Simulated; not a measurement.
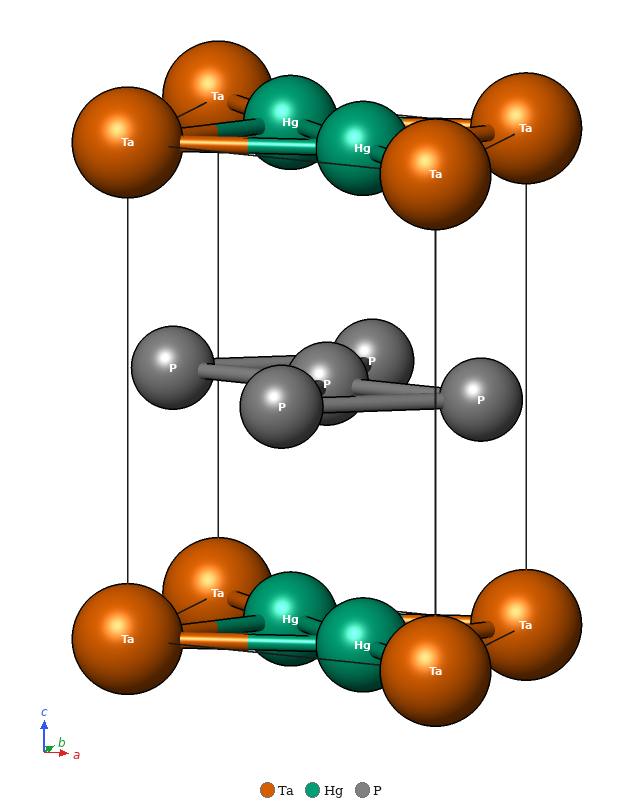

View slightly off an axis, drawn as a ball-and-stick model. The edges of the conventional unit cell are marked. Cell: a = 4.93 Å, b = 4.93 Å, c = 5.90 Å, α = 90.00°, β = 90.00°, γ = 120.00°.

The initial geometry was a structure type filled with these elements by a generator (whether the compound takes this form wasn't checked). Earlier steps of the study may have refined or changed the cell and positions. It was run through an electronic-structure code as a DFT input.

Q: Describe the crystal.

A: This is TaHg₂P₃. It belongs to space group P6/mmm (No. 191) and has a primitive hexagonal lattice. This arrangement goes by the name CeCo₃B₂ type. Counting shared atoms by their share gives 1 Ta, 2 Hg, 3 P, or 6 atoms. Coordination numbers (contacts within bonding distance): Ta 6, Hg 6 and P 4.

Method used: unnamed code, DFT PBE, scalar-relativistic, plane waves, PAW. It ran with a basis cut at 420 eV, 9×9×10 k-points, Gaussian smearing of 0.1 eV, no spin polarisation.

Q: How large a gap does the method give, if there is one?

A: A metal: bands cross the Fermi level.

Q: What are the atomic charges by Bader's partition?

A: Ta +1.10 e; Hg -0.35 e; P -0.14 e.

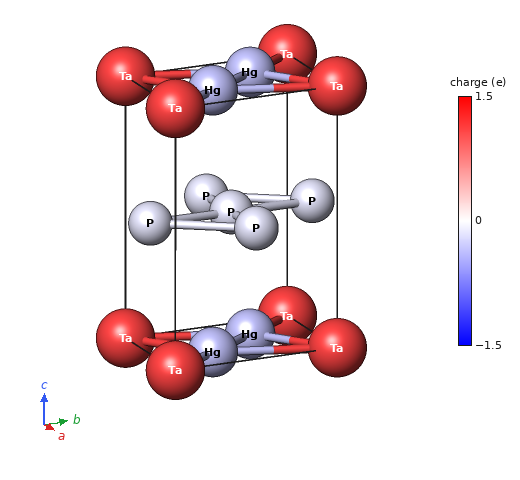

The atoms coloured by those charges. The run's cell of 6 atoms is drawn.

Q: Are forces and stress small enough to call this relaxed?

A: Yes. All forces vanish to within 0.01 eV/Å. The pressure is 0.0 GPa, close to zero.

Timing: the PBE single point behind this (6 atoms in its input) took 3.6 min on one thread of Arm Neoverse N1, with a peak memory of 0.91 GiB. Command: `dft run input.yaml --threads 1 --pin off --max-ram 2048MiB --backend cpu --events-out ev --progress --plain --runs-dir out`. The host was shared, and the program was a development build.
